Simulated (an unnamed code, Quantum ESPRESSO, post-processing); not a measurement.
# honeycomb BeS, 1 layer in a field-effect set-up, part 4 of 8

Aim: where the induced charge goes and how the bands change when honeycomb BeS, 1 layer is doped by a gate.

Quantum ESPRESSO 7.5; plane-wave DFT, LDA, GBRV ultrasoft pseudopotentials; geometry by the unnamed code with PAW datasets.

So far. Step 3 (Ground state: neutral sheet, no gate): The run needed 15 iterations to bring the estimated error under 1e-07 Ry. Step 6 (Bands along a path: neutral sheet, no gate): Along this path the valence top lies at K and the conduction bottom at M.

### 7. Ground state: charge -0.0207 e against a gate

gate = .true. adds a charged plate at zgate that balances tot_charge; a barrier (block_1 to block_2, block_height) keeps the electrons off it, and dipfield leaves the far side free of field. Negative tot_charge adds electrons. The total energies that the log prints beside a gate are not used here.

The input, g1.in:

```
&control
  prefix = 'g1'
  outdir = './out'
  pseudo_dir = './pseudo'
  calculation = 'scf'
  tprnfor = .true.
  tefield = .true.
  dipfield = .true.
  gate = .true.
/
&system
  ibrav = 0
  nat = 2
  ntyp = 2
  ecutwfc = 40
  ecutrho = 200
  occupations = 'smearing'
  smearing = 'fd'
  degauss = 0.004
  edir = 3
  emaxpos = 0.251636
  eopreg = 0.01
  eamp = 0.0
  zgate = 0.263636
  block = .true.
  block_1 = 0.172727
  block_2 = 0.354545
  block_height = 2.0
  tot_charge = -0.0207
  nbnd = 11
/
&electrons
  conv_thr = 1e-07
  mixing_beta = 0.4
  electron_maxstep = 120
  mixing_mode = 'local-TF'
  startingpot = 'file'
/
ATOMIC_SPECIES
  S   32.0600  s_lda_v1.4.uspp.F.UPF
  Be  9.0122  be_lda_v1.4.uspp.F.UPF
CELL_PARAMETERS angstrom
  3.45753112575276 0.00000000000000 -0.00000000000000
  -1.72876556287638 2.99430978927730 0.00000000000000
  -0.00000000000000 0.00000000000000 22.00000000000000
ATOMIC_POSITIONS crystal
  S   0.666666666667 0.333333333333 0.500000003812
  Be  0.333333333333 0.666666666667 0.499999996188
K_POINTS automatic
  12 12 1 0 0 0
```

On the command line:

```
$ cp -r out/g0.save out/g1.save
$ OMP_NUM_THREADS=1 mpirun -n 2 pw.x -nk 2 -in g1.in > g1.out
```

The program printed:

```text
[banner, memory and clock lines left out]
Program PWSCF v.7.5 starts
[citation notice left out]

[...]
Message from routine setup:
[...]
bravais-lattice index     =            0
     lattice parameter (alat)  =       6.5338  a.u.
     unit-cell volume          =    1537.0292 (a.u.)^3
     number of atoms/cell      =            2
     number of atomic types    =            2
     number of electrons       =        10.02
     number of Kohn-Sham states=           11
     kinetic-energy cutoff     =      40.0000  Ry
     charge density cutoff     =     200.0000  Ry
     scf convergence threshold =      1.0E-07
     mixing beta               =       0.4000
     number of iterations used =            8  local-TF  mixing
     Exchange-correlation=  SLA  PZ   NOGX NOGC
                           (   1   1   0   0   0   0   0)

[...]
PseudoPot. # 1 for S  read from file:
     ./pseudo/s_lda_v1.4.uspp.F.UPF
     Pseudo is Ultrasoft + core correction, Zval =  6.0
     Generated by new atomic code, or converted to UPF format
     Using radial grid of  907 points,  6 beta functions with:
                l(1) =   0
                l(2) =   0
                l(3) =   1
                l(4) =   1
                l(5) =   2
                l(6) =   2
     Q(r) pseudized with  8 coefficients,  rinner =    1.300   1.300   1.300
                                                       1.300   1.300

     PseudoPot. # 2 for Be read from file:
     ./pseudo/be_lda_v1.4.uspp.F.UPF
     Pseudo is Ultrasoft, Zval =  4.0
     Generated by new atomic code, or converted to UPF format
     Using radial grid of  769 points,  6 beta functions with:
                l(1) =   0
                l(2) =   0
                l(3) =   0
                l(4) =   1
                l(5) =   1
                l(6) =   2
     Q(r) pseudized with 10 coefficients,  rinner =    1.000   1.000   1.000
                                                       1.000   1.000

     atomic species   valence    mass     pseudopotential
     S                 6.00    32.06000     S ( 1.00)
     Be                4.00     9.01220     Be( 1.00)

      6 Sym. Ops. (no inversion) found

                                    s                        frac. trans.

      isym =  1     identity

 cryst.   s( 1) = (     1          0          0      )
                  (     0          1          0      )
                  (     0          0          1      )

 cart.    s( 1) = (  1.0000000  0.0000000  0.0000000 )
                  (  0.0000000  1.0000000  0.0000000 )
                  (  0.0000000  0.0000000  1.0000000 )

      isym =  2     120 deg rotation - cryst. axis [0,0,1]

 cryst.   s( 2) = (     0          1          0      )
                  (    -1         -1          0      )
                  (     0          0          1      )

 cart.    s( 2) = ( -0.5000000 -0.8660254  0.0000000 )
                  (  0.8660254 -0.5000000  0.0000000 )
                  (  0.0000000  0.0000000  1.0000000 )

      isym =  3     120 deg rotation - cryst. axis [0,0,-1]

 cryst.   s( 3) = (    -1         -1          0      )
                  (     1          0          0      )
                  (     0          0          1      )

 cart.    s( 3) = ( -0.5000000  0.8660254  0.0000000 )
                  ( -0.8660254 -0.5000000  0.0000000 )
                  (  0.0000000  0.0000000  1.0000000 )

      isym =  4     inv. 180 deg rotation - cart. axis [1,0,0]

 cryst.   s( 4) = (    -1          0          0      )
                  (     1          1          0      )
                  (     0          0          1      )

 cart.    s( 4) = ( -1.0000000  0.0000000  0.0000000 )
                  (  0.0000000  1.0000000  0.0000000 )
                  (  0.0000000  0.0000000  1.0000000 )

      isym =  5     inv. 180 deg rotation - cryst. axis [0,1,0]

 cryst.   s( 5) = (     1          1          0      )
                  (     0         -1          0      )
                  (     0          0          1      )

 cart.    s( 5) = (  0.5000000  0.8660254  0.0000000 )
                  (  0.8660254 -0.5000000  0.0000000 )
                  (  0.0000000  0.0000000  1.0000000 )

      isym =  6     inv. 180 deg rotation - cryst. axis [1,1,0]

 cryst.   s( 6) = (     0         -1          0      )
                  (    -1          0          0      )
                  (     0          0          1      )

 cart.    s( 6) = (  0.5000000 -0.8660254  0.0000000 )
                  ( -0.8660254 -0.5000000  0.0000000 )
                  (  0.0000000  0.0000000  1.0000000 )

[...]
number of k points=    19  Fermi-Dirac smearing, width (Ry)=  0.0040
[...]
Dense  grid:    73477 G-vectors     FFT dimensions: (  30,  30, 192)

     Smooth grid:    52541 G-vectors     FFT dimensions: (  27,  27, 180)

     Adding charged plate to compensate the charge of the system - add_gatefield
     see PRB 89, 245406 (2014), works only for 2D systems perpendicular to z
                                i.e. 3rd lattice vector is (0,0,c)

        prefactor of the potential in [Ha a.u.]:    -0.003518
               position of the gate within cell:     0.26364
         ion-gate + gate-gate contribution to the total energy:    -0.526960
                         gate-gate contribution:     0.000505

        Adding potential to prevent charge spilling into region of the gate
[...]
[...]
------------------
[...]
negative rho (up, down):  1.341E-03 0.000E+00

[...]
Dipole               -0.1449 Ry au,         -0.3684 Debye
[...]
total energy              =     -52.68819554 Ry
     estimated scf accuracy    <       0.00001114 Ry

     iteration #  6     ecut=    40.00 Ry     beta= 0.40
[...]
[...]
------------------
[...]
negative rho (up, down):  9.763E-04 0.000E+00

[...]
Dipole               -0.1458 Ry au,         -0.3705 Debye
[...]
total energy              =     -52.68819190 Ry
     estimated scf accuracy    <       0.00000908 Ry

     iteration #  7     ecut=    40.00 Ry     beta= 0.40
[...]
[...]
------------------
[...]
negative rho (up, down):  5.492E-04 0.000E+00

[...]
Dipole               -0.1587 Ry au,         -0.4033 Debye
[...]
total energy              =     -52.68818198 Ry
     estimated scf accuracy    <       0.00000463 Ry

     iteration #  8     ecut=    40.00 Ry     beta= 0.40
[...]
[...]
------------------
[...]
negative rho (up, down):  4.705E-04 0.000E+00

[...]
Dipole               -0.1592 Ry au,         -0.4046 Debye
[...]
total energy              =     -52.68818217 Ry
     estimated scf accuracy    <       0.00000128 Ry

     iteration #  9     ecut=    40.00 Ry     beta= 0.40
[...]
[...]
------------------
[...]
negative rho (up, down):  2.955E-04 0.000E+00

[...]
Dipole               -0.1616 Ry au,         -0.4107 Debye
[...]
total energy              =     -52.68818143 Ry
     estimated scf accuracy    <       0.00000048 Ry

     iteration # 10     ecut=    40.00 Ry     beta= 0.40
[...]
[...]
------------------
[...]
negative rho (up, down):  1.800E-04 0.000E+00

[...]
Dipole               -0.1621 Ry au,         -0.4119 Debye
[...]
total energy              =     -52.68818095 Ry
     estimated scf accuracy    <       0.00000012 Ry

     iteration # 11     ecut=    40.00 Ry     beta= 0.40
[...]
[...]
------------------
[...]
negative rho (up, down):  1.158E-04 0.000E+00

[...]
Dipole               -0.1619 Ry au,         -0.4115 Debye
[...]
End of self-consistent calculation

          k = 0.0000 0.0000 0.0000 (  6647 PWs)   bands (ev):

  -102.0558 -17.1860  -7.2006  -5.6344  -5.6344  -0.0515   1.3775   1.3775
     1.4039   1.7755   2.4492

     occupation numbers
     1.0000   1.0000   1.0000   1.0000   1.0000   0.0000   0.0000   0.0000
     0.0000   0.0000   0.0000

          k = 0.0000 0.0962 0.0000 (  6645 PWs)   bands (ev):

  -102.0558 -17.1310  -7.1172  -5.9945  -5.7637   0.1209   1.2492   1.5936
     1.7013   1.9412   2.6181

     occupation numbers
     1.0000   1.0000   1.0000   1.0000   1.0000   0.0000   0.0000   0.0000
     0.0000   0.0000   0.0000

[...]
the Fermi energy is    -0.8759 ev

!    total energy              =     -52.68818078 Ry
     estimated scf accuracy    <       0.00000005 Ry
     smearing contrib. (-TS)   =      -0.00029997 Ry
     internal energy E=F+TS    =     -52.68788081 Ry

     The total energy is F=E-TS. E is the sum of the following terms:
     one-electron contribution =    -215.88227327 Ry
     hartree contribution      =     104.03106004 Ry
     xc contribution           =     -13.20481562 Ry
     ewald contribution        =      72.89489420 Ry
     electric field correction =       0.00021429 Ry
     gate field correction     =      -0.52696044 Ry

     convergence has been achieved in  11 iterations

     negative rho (up, down):  1.158E-04 0.000E+00

     Forces acting on atoms (cartesian axes, Ry/au):

     atom    1 type  1   force =     0.00000000    0.00000000   -0.00135238
     atom    2 type  2   force =     0.00000000    0.00000000    0.00135238
     The non-local contrib.  to forces
     atom    1 type  1   force =     0.00000000    0.00000000   -0.00513765
     atom    2 type  2   force =     0.00000000    0.00000000    0.00086617
     The ionic contribution  to forces
     atom    1 type  1   force =    -0.00000000    0.00000000    0.00000114
     atom    2 type  2   force =     0.00000000   -0.00000000   -0.00000114
     The local contribution  to forces
     atom    1 type  1   force =    -0.00000000    0.00000000   -0.03431924
     atom    2 type  2   force =     0.00000000   -0.00000000   -0.02466651
     The core correction contribution to forces
     atom    1 type  1   force =     0.00000000   -0.00000000    0.00022750
     atom    2 type  2   force =     0.00000000    0.00000000    0.00000000
     The Hubbard contrib.    to forces
     atom    1 type  1   force =     0.00000000    0.00000000    0.00000000
     atom    2 type  2   force =     0.00000000    0.00000000    0.00000000
     The SCF correction term to forces
     atom    1 type  1   force =    -0.00000000   -0.00000003    0.00009995
     atom    2 type  2   force =    -0.00000000    0.00000000    0.00009212

     Gate contribution to forces:
     atom    1 type  1   force =     0.00000000    0.00000000    0.02225900
     atom    2 type  2   force =     0.00000000    0.00000000    0.01483933

     Total force =     0.001913     Total SCF correction =     0.000136

[...]
```

Read from the output:

```
Fermi energy : -0.8759 eV
```

The run needed 11 iterations to bring the estimated error under 1e-07 Ry.

### 8. Density by pp.x

The input, g1.rho.in:

```
&inputpp
  prefix = 'g1'
  outdir = './out'
  filplot = 'g1.rho.dat'
  plot_num = 0
/
```

On the command line:

```
$ OMP_NUM_THREADS=1 mpirun -n 2 pp.x -in g1.rho.in > g1.rho.out
```

Read from the output:

| Item | Value |
| --- | --- |
| electrons by integration | 10.02 e |

The density integrates to 10.021 electrons, as the 10.02 of the input ask.

### 9. Electrostatic potential

The potential should show the barrier, the kink at the plate, the step of the dipole correction and a flat far side.

The input, g1.pot.in:

```
&inputpp
  prefix = 'g1'
  outdir = './out'
  filplot = 'g1.pot.dat'
  plot_num = 11
/
```

On the command line:

```
$ OMP_NUM_THREADS=1 mpirun -n 2 pp.x -in g1.pot.in > g1.pot.out
```

The program printed:

```text
[banner, memory and clock lines left out]
Program POST-PROC v.7.5 starts
[citation notice left out]

[...]
./out/g1.save/

[...]
negative rho (up, down):  1.158E-04 0.000E+00

     Adding external electric field

     Computed dipole along edir(3) :
        Dipole               -0.1619 Ry au,         -0.4115 Debye
        Dipole field         -0.0013 Ry au,

        Potential amp.        0.1090 Ry
        Total length         41.1582 bohr

     Calling punch_plot, plot_num =  11

     Adding external electric field

     Computed dipole along edir(3) :
        Dipole               -0.1619 Ry au,         -0.4115 Debye
        Dipole field         -0.0013 Ry au,

        Potential amp.        0.1090 Ry
        Total length         41.1582 bohr

     Writing data to file  g1.pot.dat
     Message from routine chdens:
     namelist plot not found or invalid, exiting
```

Electrostatic potential energy of an electron, with the sawtooth; zero at the Fermi level. Potential energy, planar mean against z:

| z (Å) | potential energy, planar mean (eV) |
| --- | --- |
| 0 | 2.47 |
| 2 | 2.47 |
| 4 | 27.2 |
| 6 | 28.3 |
| 8 | 1.77 |
| 10 | -0.583 |
| 12 | -0.521 |
| 14 | 2.46 |
| 16 | 2.47 |
| 18 | 2.47 |
| 20 | 2.47 |

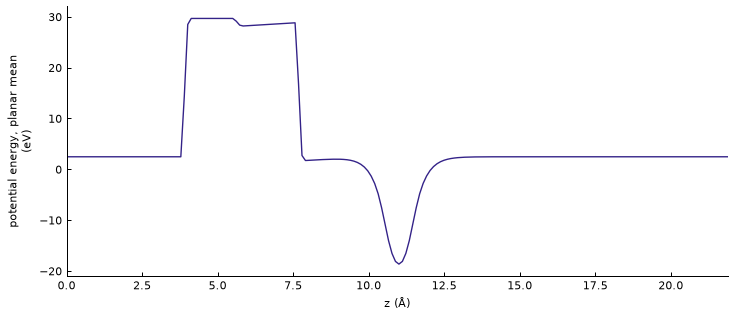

Potential energy, planar mean against z.

### 10. Induced charge

Table of planar mean by z:

| z (Å) | planar mean (e/Å³) |
| --- | --- |
| 4 | -1.8e-9 |
| 6 | -7.3e-7 |
| 8 | -3.9e-5 |
| 10 | 0.00163 |
| 12 | 1.1e-4 |
| 14 | 4.3e-6 |
| 16 | 2.8e-8 |

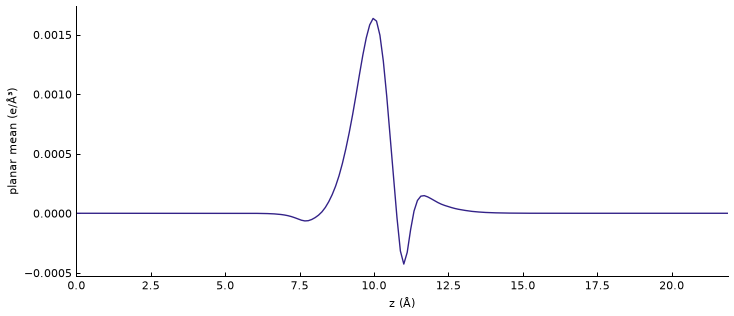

Planar mean against z.

Table of running integral, electrons below z by z:

| z (Å) | running integral, electrons below z (e/Å²) |
| --- | --- |
| 4 | 0 |
| 6 | -2.8e-7 |
| 8 | -5.1e-5 |
| 10 | 0.00131 |
| 12 | 0.00193 |
| 14 | 0.00200 |
| 16 | 0.00200 |
| 18 | 0.00200 |
| 20 | 0.00200 |

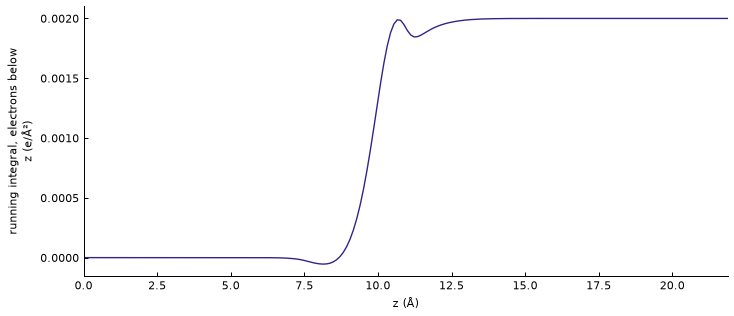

Running integral, electrons below z against z.

### 11. SCF with pw.x: charge -0.0622 e against a gate

g2.in, as its differences from the input of step 7:

```diff
@@ -1,3 +1,3 @@
 &control
-  prefix = 'g1'
+  prefix = 'g2'
   outdir = './out'
@@ -28,3 +28,3 @@
   block_height = 2.0
-  tot_charge = -0.0207
+  tot_charge = -0.0622
   nbnd = 11
```

On the command line:

```
$ cp -r out/g1.save out/g2.save
$ OMP_NUM_THREADS=1 mpirun -n 2 pw.x -nk 2 -in g2.in > g2.out
```

The program printed:

```text
[banner, memory and clock lines left out]
Program PWSCF v.7.5 starts
[...]
Message from routine setup:
[...]
number of electrons       =        10.06
     number of Kohn-Sham states=           11
     kinetic-energy cutoff     =      40.0000  Ry
     charge density cutoff     =     200.0000  Ry
[...]
number of k points=    19  Fermi-Dirac smearing, width (Ry)=  0.0040
[...]
Dense  grid:    73477 G-vectors     FFT dimensions: (  30,  30, 192)
[...]
The initial density is read from file :
[...]
negative rho (up, down):  1.163E-04 0.000E+00
[...]
Starting wfcs are    9 randomized atomic wfcs +    2 random wfcs
[...]
negative rho (up, down):  1.610E-03 0.000E+00
[...]
estimated scf accuracy    <       0.00833221 Ry
[...]
negative rho (up, down):  6.216E-03 0.000E+00
[...]
estimated scf accuracy    <       0.00455211 Ry
[...]
negative rho (up, down):  5.323E-03 0.000E+00
[...]
estimated scf accuracy    <       0.00025189 Ry
[...]
negative rho (up, down):  4.996E-03 0.000E+00
[...]
estimated scf accuracy    <       0.00008919 Ry
[...]
negative rho (up, down):  2.816E-03 0.000E+00
[...]
estimated scf accuracy    <       0.00006722 Ry
[...]
negative rho (up, down):  2.356E-03 0.000E+00
[...]
estimated scf accuracy    <       0.00004303 Ry
[...]
negative rho (up, down):  1.694E-03 0.000E+00
[...]
estimated scf accuracy    <       0.00003193 Ry
[...]
negative rho (up, down):  1.250E-03 0.000E+00
[...]
estimated scf accuracy    <       0.00000697 Ry
[...]
negative rho (up, down):  7.874E-04 0.000E+00
[...]
estimated scf accuracy    <       0.00000432 Ry
[...]
negative rho (up, down):  4.417E-04 0.000E+00
[...]
estimated scf accuracy    <       0.00000063 Ry
[...]
negative rho (up, down):  2.794E-04 0.000E+00
[...]
estimated scf accuracy    <       0.00000038 Ry
[...]
negative rho (up, down):  2.351E-04 0.000E+00
[...]
Total length         41.1582 bohr
[...]
estimated scf accuracy    <       0.00000020 Ry
[...]
negative rho (up, down):  1.141E-04 0.000E+00
[...]
Computed dipole along edir(3) :
[...]
Dipole               -0.4678 Ry au,         -1.1890 Debye
        Dipole field         -0.0038 Ry au,
        Potential amp.        0.3148 Ry
        Total length         41.1582 bohr
[...]
the Fermi energy is    -0.6516 ev
!    total energy              =     -53.66023352 Ry
     estimated scf accuracy    <       0.00000005 Ry
     smearing contrib. (-TS)   =      -0.00063784 Ry
     internal energy E=F+TS    =     -53.65959568 Ry
[...]
one-electron contribution =    -216.41962050 Ry
     hartree contribution      =     104.66314393 Ry
     xc contribution           =     -13.22245463 Ry
     ewald contribution        =      72.89489420 Ry
     electric field correction =       0.00178900 Ry
     gate field correction     =      -1.57734767 Ry
     convergence has been achieved in  13 iterations
     negative rho (up, down):  1.141E-04 0.000E+00
[...]
Total force =     0.005005     Total SCF correction =     0.000093
[...]
```

Read from the output:

```
Fermi energy : -0.6516 eV
```

### 12. Density by pp.x

The input, g2.rho.in:

```
&inputpp
  prefix = 'g2'
  outdir = './out'
  filplot = 'g2.rho.dat'
  plot_num = 0
/
```

On the command line:

```
$ OMP_NUM_THREADS=1 mpirun -n 2 pp.x -in g2.rho.in > g2.rho.out
```

This step gave:

| Item | Value |
| --- | --- |
| electrons by integration | 10.06 e |

(Continued in part 5 of 8.)

[Logs are printed without paths, hosts, clocks, repeated set-up lines and the standing remarks that a program may print on its own settings, such as how far it seeks lower states.]

[Hosts, paths, dates, database ids (printed as entryN), source tags and the programs' standing remarks are cut or masked in the printed files.]

[Maps of the electrostatic potential energy from the unnamed code leave out the sawtooth potential of an applied field or a dipole correction, so their vacuum need not be flat; planar profiles and work functions include it.]
